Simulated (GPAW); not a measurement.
# O/Cu(110): work function by functional and basis

Wanted: work functions and dipole of O/Cu(110), with the cost of each level.

Method: GPAW, PAW setups; slab in vacuum, relaxation, in the first sound run; inputs show where later runs differ, in GPAW 26.7.0.

## (1) Starting point

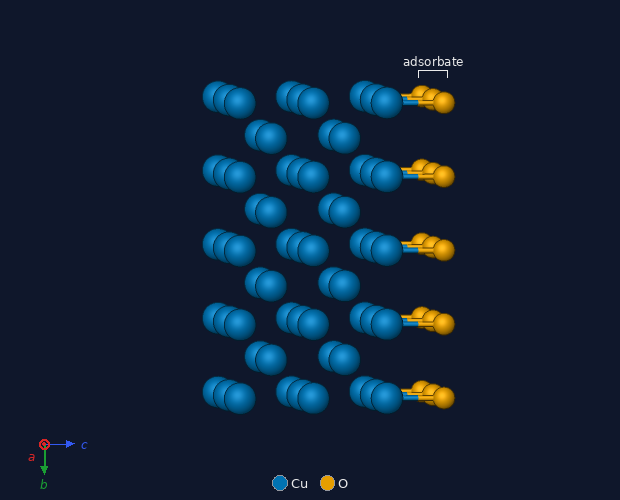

Start, viewed from the side, with the c axis across the page; copper blue, oxygen orange. 2×4×1 cells are drawn. Some periodic images of atoms are drawn too.

The cell holds 6 atoms: 5 Cu and 1 O. Its edges and angles: a = 3.610 Å, b = 2.553 Å, c = 25.085 Å, α = 90.0°, β = 90.0°, γ = 90.0°. Vacuum lies along c.

Coordinates:

```cif
data_structure
_symmetry_space_group_name_H-M 'P 1'
_symmetry_Int_Tables_number 1
_cell_length_a 3.6100
_cell_length_b 2.5527
_cell_length_c 25.0853
_cell_angle_alpha 90.000
_cell_angle_beta 90.000
_cell_angle_gamma 90.000
_cell_volume 231.16
loop_
_atom_site_label
_atom_site_type_symbol
_atom_site_fract_x
_atom_site_fract_y
_atom_site_fract_z
_atom_site_occupancy
Cu1 Cu 0.00000 0.00000 0.35878 1
Cu2 Cu 0.50000 0.50000 0.40966 1
Cu3 Cu 0.00000 0.00000 0.46053 1
Cu4 Cu 0.50000 0.50000 0.51141 1
Cu5 Cu 0.00000 0.00000 0.56229 1
O6 O 0.00000 0.00000 0.64122 1
```

## (2) Relaxing the atoms

The atoms are relaxed first, since the surface dipole, and with it the work function, follows the positions of the outer layers. The lowest 3 atoms are held at bulk positions and keep their forces.

run.py

```python
import json
import numpy as np
from ase import Atoms
from ase.constraints import FixAtoms
from ase.optimize import BFGS
from gpaw import GPAW, PW

slab = Atoms(
    ['Cu', 'Cu', 'Cu', 'Cu', 'Cu', 'O'],
    positions=[
        [0.00000, 0.00000, 9.00000],
        [1.80500, 1.27633, 10.27633],
        [0.00000, 0.00000, 11.55266],
        [1.80500, 1.27633, 12.82898],
        [0.00000, 0.00000, 14.10531],
        [0.00000, 0.00000, 16.08531]],
    cell=[[3.61, 0.0, 0.0], [0.0, 2.55266, 0.0], [0.0, 0.0, 25.08531]],
    pbc=[True, True, False])

slab.calc = GPAW(mode=PW(500), xc='PBE', kpts={'size': (9, 12, 1), 'gamma': True},
                 occupations={'name': 'fermi-dirac', 'width': 0.1}, nbands='160%',
                 convergence={'density': 1e-05}, maxiter=200,
                 poissonsolver={'dipolelayer': 'xy'},
                 symmetry={'tolerance': 1e-3, 'extra_ids': [1, 1, 1, 0, 0, 0]}, txt='slab.txt')
result = {}
slab.set_constraint(FixAtoms([0, 1, 2]))
path = []
opt = BFGS(slab, maxstep=0.2)
opt.attach(lambda: path.append((slab.get_potential_energy(), slab.positions.tolist(), slab.get_forces().tolist())))
result['relaxed'] = bool(opt.run(fmax=0.03, steps=40))
result['path'] = path
energy = slab.get_potential_energy()
fermi = slab.calc.get_fermi_level()
v = slab.calc.get_electrostatic_potential().mean((0, 1)) - fermi
n = slab.calc.get_pseudo_density().mean((0, 1))
L = slab.cell[2, 2]
z = np.arange(len(v)) * L / len(v)
low, high = slab.positions[:, 2].min(), slab.positions[:, 2].max()
below, above = np.interp([low - 6.8, high + 6.8], z, v)
slopes = [np.interp(x, z, np.gradient(v, z)) for x in (low - 6.8, high + 6.8)]
eps = np.array([[slab.calc.get_eigenvalues(k, s) for k in range(len(slab.calc.get_ibz_k_points()))]
                for s in range(slab.calc.get_number_of_spins())]) - fermi
top, bottom = eps[eps < 0].max(), eps[eps > 0].min()
dipole = slab.get_dipole_moment()[2]
print(f'energy {energy:.4f} eV, Fermi level {fermi:.4f} eV, dipole {dipole:.5f} e A')
print(f'potential 6.8 A off the faces, from the Fermi level: lower {below:.4f} eV, upper {above:.4f} eV')
print(f'slope of the potential there: lower {slopes[0]:.5f}, upper {slopes[1]:.5f} eV/A')
print(f'nearest levels on the mesh: {top:.4f} and {bottom:.4f} eV')
print('magnetic moment', round(slab.get_magnetic_moment(), 3))
result.update(energy=energy, fermi=fermi, dipole=dipole, below=below, above=above, slopes=slopes, edges=[top, bottom],
              z=z.tolist(), v=v.tolist(), n=n.tolist(), positions=slab.positions.tolist(),
              forces=slab.get_forces(apply_constraint=False).tolist(), moments=slab.get_magnetic_moments().tolist())
json.dump(result, open('result.json', 'w'))
```

On the command line:

```
> OMP_NUM_THREADS=1 OPENBLAS_NUM_THREADS=1 python run.py
```

Output:

```text
Step          Energy          fmax
BFGS:    0      -20.043873        2.327480
BFGS:    1      -20.187545        2.091145
BFGS:    2      -19.683423        8.461719
BFGS:    3      -20.321888        1.503220
BFGS:    4      -20.373586        0.950895
BFGS:    5      -20.393618        0.526058
BFGS:    6      -20.397438        0.138891
BFGS:    7      -20.398172        0.121756
BFGS:    8      -20.402771        0.090616
BFGS:    9      -20.402938        0.068656
BFGS:   10      -20.403266        0.082260
BFGS:   11      -20.403684        0.114695
BFGS:   12      -20.404460        0.130116
BFGS:   13      -20.405135        0.094785
BFGS:   14      -20.405804        0.070079
BFGS:   15      -20.406323        0.016075
energy -20.3323 eV, Fermi level -2.5995 eV, dipole -0.23645 e A
potential 6.8 A off the faces, from the Fermi level: lower 4.3234 eV, upper 8.9645 eV
slope of the potential there: lower -0.00004, upper 0.00012 eV/A
nearest levels on the mesh: -0.0235 and 0.0018 eV
magnetic moment 0.0
```

Wall time 74 min (1 thread of Arm Neoverse V1, shared host); peak memory 0.41 GiB.

This run has no spin polarisation, although Cu can carry a moment.

Step by step:

```csv
step,energy less that of the first step (eV),largest force (eV/Å)
1,0.0000,2.3275
2,-0.1443,2.0911
3,0.3542,8.4617
4,-0.2794,1.5032
5,-0.3316,0.9509
6,-0.3523,0.5261
7,-0.3559,0.1389
8,-0.3567,0.1218
9,-0.3616,0.0906
10,-0.3617,0.0687
11,-0.3620,0.0823
12,-0.3624,0.1147
13,-0.3632,0.1301
14,-0.3639,0.0948
15,-0.3646,0.0701
16,-0.3653,0.0161
```

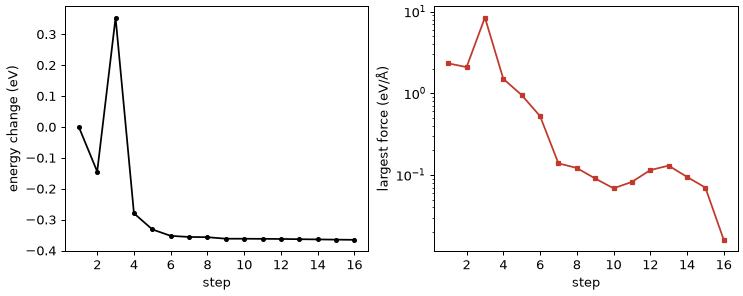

Energy and largest force along the relaxation.

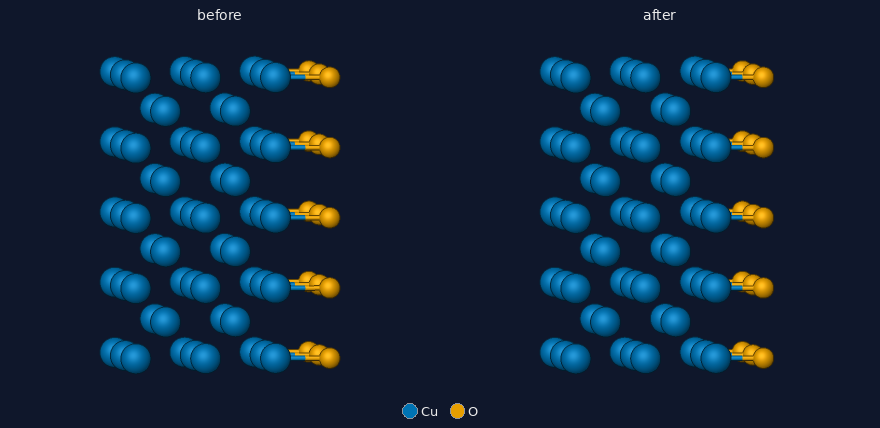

Before and after, at one scale.

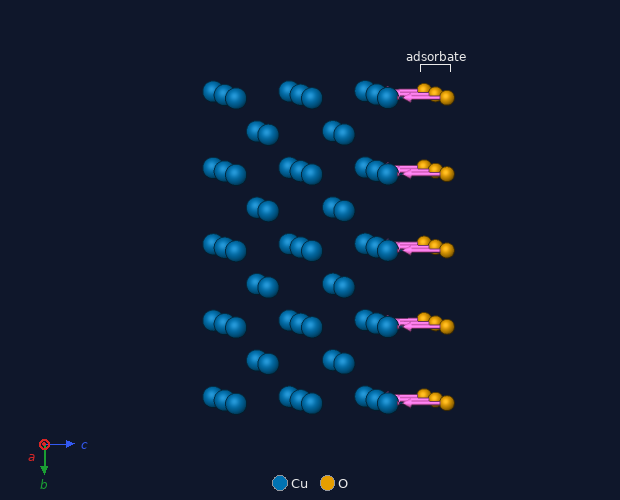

Displacements in the relaxation, exaggerated; the longest in the cell stands for 0.23 Å. 2×4×1 cells are drawn. Some periodic images of atoms are drawn too.

The atoms that moved most (Å):

```csv
atom,dx,dy,dz,length
O6,0.000,0.000,-0.230,0.230
Cu5,0.000,0.000,0.016,0.016
Cu4,0.000,0.000,0.012,0.012
```

The relaxed structure:

```cif
data_structure
_symmetry_space_group_name_H-M 'P 1'
_symmetry_Int_Tables_number 1
_cell_length_a 3.6100
_cell_length_b 2.5527
_cell_length_c 25.0853
_cell_angle_alpha 90.000
_cell_angle_beta 90.000
_cell_angle_gamma 90.000
_cell_volume 231.16
loop_
_atom_site_label
_atom_site_type_symbol
_atom_site_fract_x
_atom_site_fract_y
_atom_site_fract_z
_atom_site_occupancy
Cu1 Cu 0.00000 0.00000 0.35878 1
Cu2 Cu 0.50000 0.50000 0.40966 1
Cu3 Cu 0.00000 0.00000 0.46053 1
Cu4 Cu 0.50000 0.50000 0.51190 1
Cu5 Cu 0.00000 0.00000 0.56294 1
O6 O 0.00000 0.00000 0.63205 1
```

Numbers from this step:

* dipole along the normal: -0.2365 e·Å
* levels nearest the Fermi level on the mesh: -0.02348, 0.001782 eV from the Fermi level
* upper work function: 8.965 eV
* lower work function: 4.323 eV

The electrostatic potential energy of an electron (without an applied field's), less the Fermi level, planar mean oscillates, so the rows of the table below give means over windows of 1 Å about each position, cut where the curve ends. Its maxima inside the range that stand out by 2 % of the span (Å: eV): 9.7: -5.04, 10.9: -5.36, 12.2: -5.02, 13.5: -5.25, 15.2: 4.03, 24.0: 8.97. Its minima: 9.0: -10.5, 10.3: -11.1, 11.5: -11.1, 12.8: -11.1, 14.1: -10.5, 15.9: -3.64.

Table of electrostatic potential energy of an electron (without an applied field's), less the Fermi level, planar mean by z; means over each step:

```csv
z (Å),"electrostatic potential energy of an electron (without an applied field's), less the Fermi level, planar mean (eV)"
0,5.20
1,4.32
2,4.32
3,4.32
4,4.32
5,4.32
6,4.30
7,4.10
8,1.69
9,-7.85
10,-8.18
11,-7.48
12,-7.54
13,-8.58
14,-8.07
15,1.66
16,0.889
17,8.51
18,8.95
19,8.96
20,8.96
21,8.96
22,8.96
23,8.96
24,8.96
```

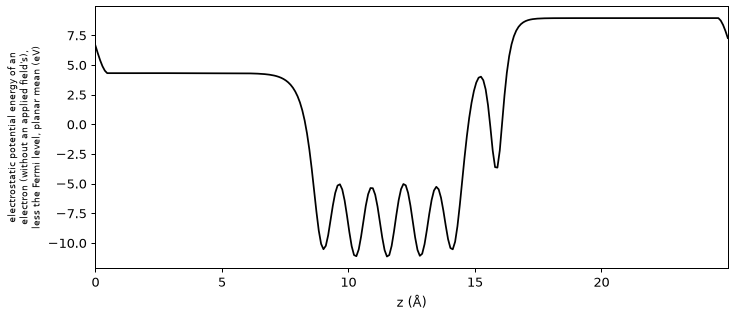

Electrostatic potential energy of an electron (without an applied field's), less the Fermi level, planar mean against z.

The pseudo valence density, planar mean oscillates, so the rows of the table below give means over windows of 1.3 Å about each position, cut where the curve ends. Its maxima inside the range that stand out by 2 % of the span (Å: e/Å³): 8.9: 1.45, 10.2: 1.53, 11.5: 1.55, 12.8: 1.56, 14.1: 1.53, 15.8: 0.698. Its minima: 9.7: 0.461, 11.0: 0.465, 12.3: 0.467, 13.6: 0.465, 15.1: 0.188.

The pseudo valence density, planar mean by z; means over each step:

```csv
z (Å),"pseudo valence density, planar mean (e/Å³)"
4.55,2.4e-5
5.85,5.1e-4
7.15,0.0125
8.45,0.565
9.75,0.939
11.05,0.941
12.35,0.931
13.65,0.916
14.95,0.402
16.25,0.379
17.55,0.00639
18.85,4.6e-5
```

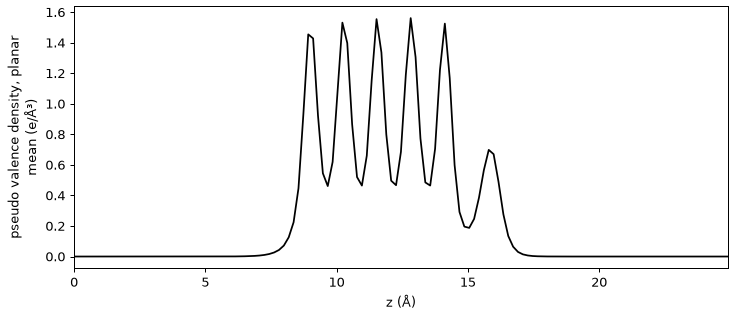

Pseudo valence density, planar mean, plotted against z.

The relaxation lowered the energy of the cell by 0.365 eV (energies extrapolated to zero smearing; the optimiser's log prints free energies). The largest force left on a free atom is 0.016 eV/Å.

## (3) Plane waves, PBE

The work function is the vacuum plateau of the electrostatic potential less the Fermi level; a dipole layer lets the two faces have plateaus of their own.

This step: GPAW, PAW setups; slab in vacuum (GPAW 26.7.0).

Changes to run.py since step 2:

```diff
@@ -3,4 +3,2 @@
 from ase import Atoms
-from ase.constraints import FixAtoms
-from ase.optimize import BFGS
 from gpaw import GPAW, PW
@@ -13,5 +11,5 @@
         [0.00000, 0.00000, 11.55266],
-        [1.80500, 1.27633, 12.82898],
-        [0.00000, 0.00000, 14.10531],
-        [0.00000, 0.00000, 16.08531]],
+        [1.80500, 1.27633, 12.84128],
+        [-0.00000, -0.00000, 14.12147],
+        [-0.00000, -0.00000, 15.85516]],
     cell=[[3.61, 0.0, 0.0], [0.0, 2.55266, 0.0], [0.0, 0.0, 25.08531]],
@@ -23,10 +21,4 @@
                  poissonsolver={'dipolelayer': 'xy'},
-                 symmetry={'tolerance': 1e-3, 'extra_ids': [1, 1, 1, 0, 0, 0]}, txt='slab.txt')
+                 symmetry={'tolerance': 1e-3}, txt='slab.txt')
 result = {}
-slab.set_constraint(FixAtoms([0, 1, 2]))
-path = []
-opt = BFGS(slab, maxstep=0.2)
-opt.attach(lambda: path.append((slab.get_potential_energy(), slab.positions.tolist(), slab.get_forces().tolist())))
-result['relaxed'] = bool(opt.run(fmax=0.03, steps=40))
-result['path'] = path
 energy = slab.get_potential_energy()
```

Output:

```text
energy -20.3323 eV, Fermi level -2.5995 eV, dipole -0.23642 e A
potential 6.8 A off the faces, from the Fermi level: lower 4.3235 eV, upper 8.9645 eV
slope of the potential there: lower -0.00005, upper 0.00013 eV/A
nearest levels on the mesh: -0.0235 and 0.0017 eV
magnetic moment 0.0
```

It took 5.4 min on 1 thread; peak memory 0.4 GiB.

Numbers from this step:

| Property | Result |
| --- | --- |
| dipole along the normal | -0.2364 e·Å |
| levels nearest the Fermi level on the mesh | -0.02352, 0.001743 eV from the Fermi level |
| upper work function | 8.964 eV |

The electrostatic potential energy of an electron (without an applied field's), less the Fermi level, planar mean oscillates, so the rows of the table below give means over windows of 2.5 Å about each position, cut where the curve ends. Its maxima inside the range that stand out by 2 % of the span (Å: eV): 9.7: -5.04, 10.9: -5.36, 12.2: -5.02, 13.5: -5.25, 15.2: 4.03, 24.0: 8.97. Its minima: 9.0: -10.5, 10.3: -11.1, 11.5: -11.1, 12.8: -11.1, 14.1: -10.5, 15.9: -3.64.

The electrostatic potential energy of an electron (without an applied field's), less the Fermi level, planar mean by z; means over each step:

```csv
z (Å),"electrostatic potential energy of an electron (without an applied field's), less the Fermi level, planar mean (eV)"
0.0,4.67
2.5,4.32
5.0,4.32
7.5,2.22
10.0,-7.90
12.5,-8.04
15.0,-2.19
17.5,8.47
20.0,8.96
22.5,8.96
```

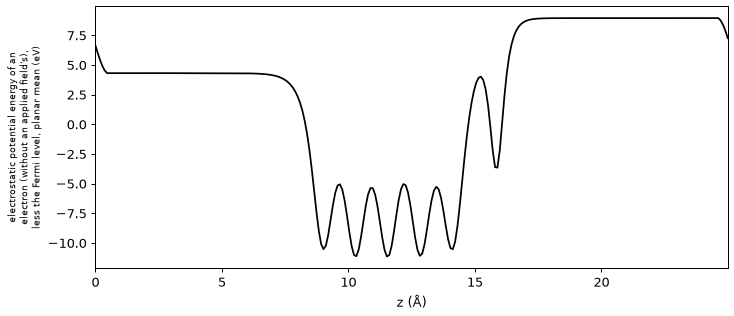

Electrostatic potential energy of an electron (without an applied field's), less the Fermi level, planar mean, plotted against z.

The pseudo valence density, planar mean oscillates, so the rows of the table below give means over windows of 1.3 Å about each position, cut where the curve ends. Its maxima inside the range that stand out by 2 % of the span (Å: e/Å³): 8.9: 1.45, 10.2: 1.53, 11.5: 1.55, 12.8: 1.56, 14.1: 1.53, 15.8: 0.698. Its minima: 9.7: 0.461, 11.0: 0.465, 12.3: 0.467, 13.6: 0.465, 15.1: 0.188.

The pseudo valence density, planar mean by z; means over each step:

```csv
z (Å),"pseudo valence density, planar mean (e/Å³)"
4.55,2.4e-5
5.85,5.1e-4
7.15,0.0125
8.45,0.565
9.75,0.939
11.05,0.941
12.35,0.931
13.65,0.916
14.95,0.402
16.25,0.379
17.55,0.00639
18.85,4.6e-5
```

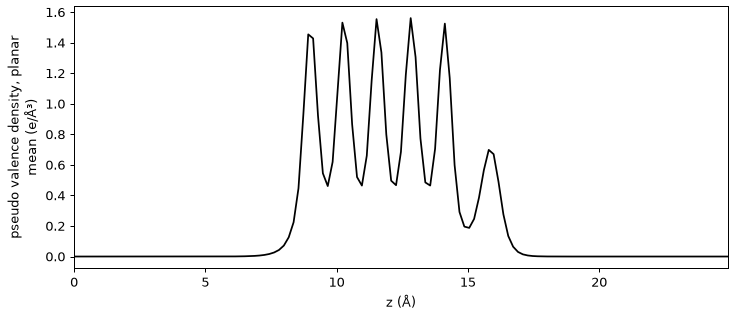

Pseudo valence density, planar mean against z.

Force by atom:

```csv
atom,x (eV/Å),y (eV/Å),z (eV/Å),size
Cu1,0.000,0.000,0.273,0.273
Cu2,0.000,0.000,-0.475,0.475
Cu3,0.000,0.000,0.173,0.173
Cu4,0.000,0.000,-0.007,0.007
Cu5,0.000,0.000,-0.017,0.017
O6,0.000,0.000,0.003,0.003
```

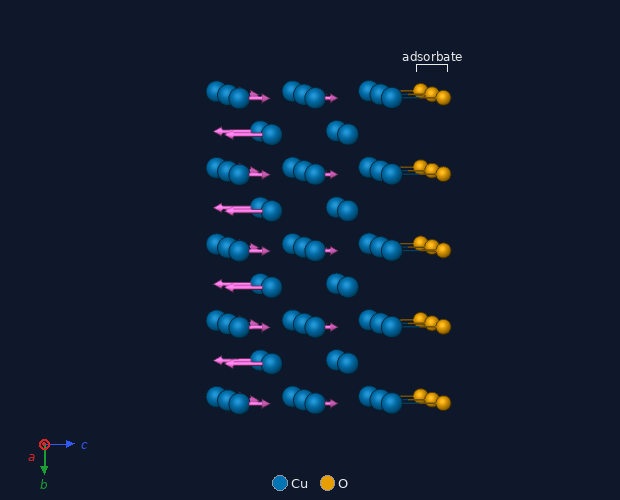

Force as arrows, the longest 0.475 eV/Å. 2×4×1 cells are drawn. Some periodic images of atoms are drawn too.

The potential is flat to 1.3e-4 eV/Å where it is read, so the vacuum is wide enough.

(Continued in part 2 of 2.)

[Logs are printed without paths, hosts, clocks, repeated set-up lines and the standing remarks that a program may print on its own settings, such as how far it seeks lower states.]

[Hosts, paths, dates, database ids (printed as entryN), source tags and the programs' standing remarks are cut or masked in the printed files.]
